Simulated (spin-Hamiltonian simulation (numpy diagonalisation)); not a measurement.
# Ag²⁺: resonance fields against angle

Each point is a computed resonance of Ag²⁺ at 9.4 GHz for one direction of the field in the zx plane. Spin S = 1/2; g⊥ = 2.0451 and g∥ = 2.2076. Nuclei are left out.

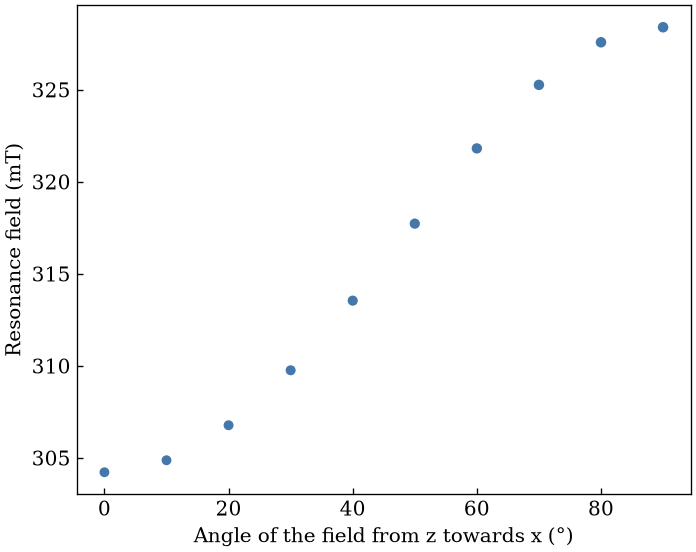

A spin 1/2 has one line at each angle. It sits at 304.2 mT with the field along z and at 328.4 mT along x, which gives g = 2.208 and 2.045 by hν = g μ_B B. In between g follows g² = gz² cos²θ + gx² sin²θ.
